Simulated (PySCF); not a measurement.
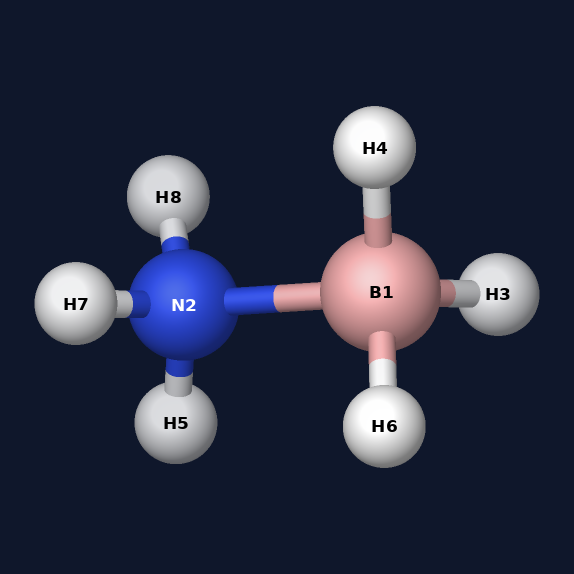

The geometry was computed by an optimisation with PBE0-D4/def2-TZVP. No frequency run is at hand to confirm it as a minimum.

Give the bond lengths.

```
 bond  length (Å)
B1–N2       1.639
B1–H3       1.212
B1–H4       1.212
B1–H6       1.212
N2–H5       1.015
N2–H7       1.015
N2–H8       1.015
```

The PBE0-D4/def2-TZVP run behind this (8 atoms in its input) took 1.8 min on 4 threads of Arm Neoverse V1. The host was shared with other jobs.
